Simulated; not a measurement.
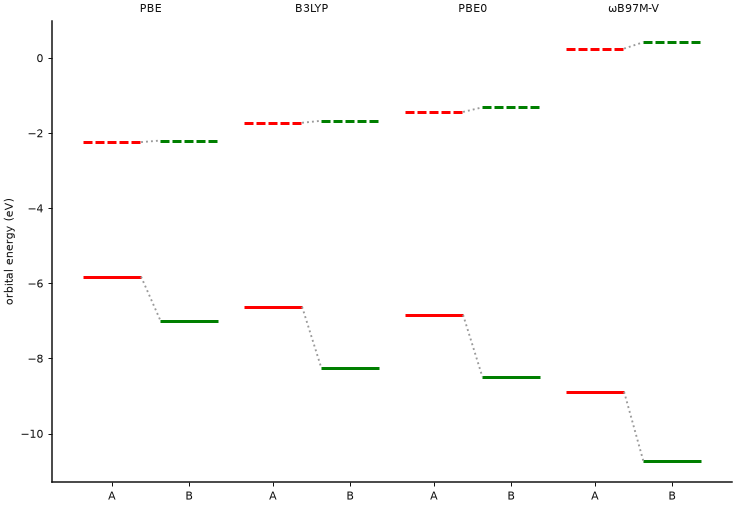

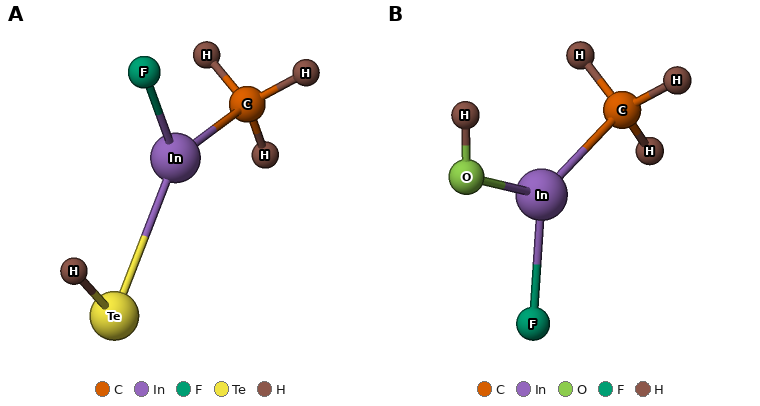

One change: A, CH₄FInTe (SMILES [CH3][In]([F])[TeH]), becomes B, CH₄FInO (SMILES [CH3][In]([OH])[F]). TeH on In is replaced by OH. HOMO (solid) and LUMO (dashed) computed in def2-TZVPP at PBE0-D4/def2-TZVP geometries, both minima by their frequencies, gas phase. Empty levels above zero depend strongly on the basis.

What does the change do to HOMO and LUMO?

PBE: the HOMO falls by 1.17 eV, the LUMO rises by 0.04 eV, and the separation goes from 3.58 to 4.79 eV. B3LYP: the HOMO falls by 1.64 eV, the LUMO rises by 0.05 eV, and the separation goes from 4.90 to 6.59 eV. PBE0: the HOMO falls by 1.65 eV, the LUMO rises by 0.12 eV, and the separation goes from 5.40 to 7.18 eV. ωB97M-V: the HOMO falls by 1.85 eV, the LUMO rises by 0.17 eV, and the separation goes from 9.14 to 11.16 eV.

Do the functionals agree on the effect?

They agree on the direction for both levels; the HOMO shift lies between −1.85 and −1.17 eV and the LUMO shift between 0.04 and 0.17 eV, while the separations themselves differ by up to 6.4 eV between functionals.

Known limits of this run: core potentials past krypton; spin-orbit coupling is left out, and with In and Te it can shift these values.
